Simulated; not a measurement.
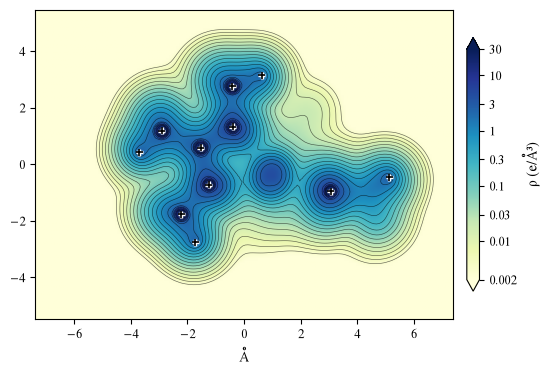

The electron density on a plane through atoms (crosses mark nuclei in the plane).

Level of theory: UKS PBE0-D4/def2-TZVP.

Candidates:
A. C₁₁H₁₂Ru (charge +1, doublet)
B. C₆H₁₆GeO₂ (charge +1, doublet)
C. C₁₀H₂₄HfN₄ (charge +1, doublet)

Which system is this?

Answer. Candidate C: C₁₀H₂₄HfN₄ on the plane of atoms N10, C12 and C13, which holds N, C and H. C–N (1.34 Å): ρ at the midpoint is about 2.5 e/Å³. C–C (1.50 Å): the density is about 1.8 e/Å³ at the midpoint.

Timing: 3 timed runs behind this (PBE0-D4/def2-TZVP single point) needed 3.4 to 12 s of wall time each, on one NVIDIA H100 GPU, with 2 threads of AMD EPYC 7R13. Shared hosts and GPUs; development build.
